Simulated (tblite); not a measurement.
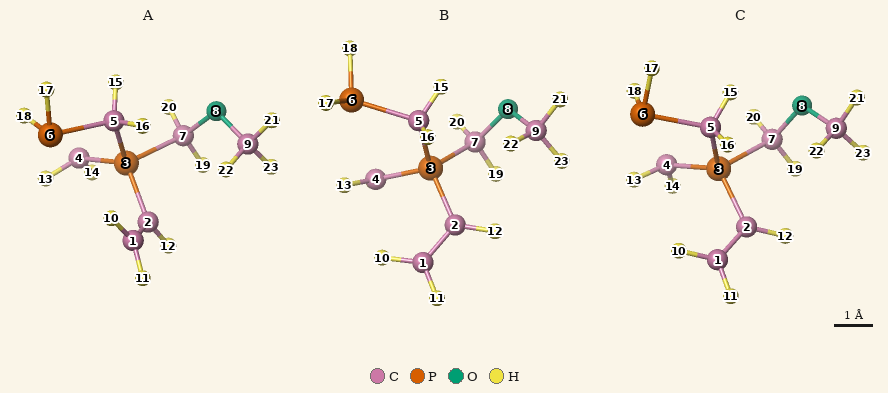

3 geometries from one relaxation of C₆H₁₄OP₂, in shuffled order. A ball-and-stick model, seen at a tilt.

The calculation used GFN2-xTB geometry optimisation, gas phase (tblite 0.8.0). 

Q: Order the frames from highest to lowest energy.

A: B, C, A. They are steps 0, 99, 205, at +47.8 kcal/mol, +3.75 kcal/mol relative to the last. The atom that moves furthest after the best rigid fit is H10 (2.03 Å). Largest moves by element: H 2.03 Å, P 1.17 Å, C 0.94 Å, O 0.37 Å. Some distances before and after: P3–C4 1.648 → 1.710 Å, P6–H18 1.449 → 1.388 Å, P3–C7 1.792 → 1.851 Å, C2–P3 1.771 → 1.826 Å. Bond angles that change, for instance: C5–P6–H17 112.0° → 95.0°, H17–P6–H18 109.0° → 92.2°, C2–P3–C4 109.6° → 125.2°. Groups turn about C2–P3 by about 75°, P3–C5 by about 50°. After 205 geometry steps the energy has fallen by 47.8 kcal/mol. Cost: 3.8 s on 1 thread of Arm Neoverse N1, on a shared host.
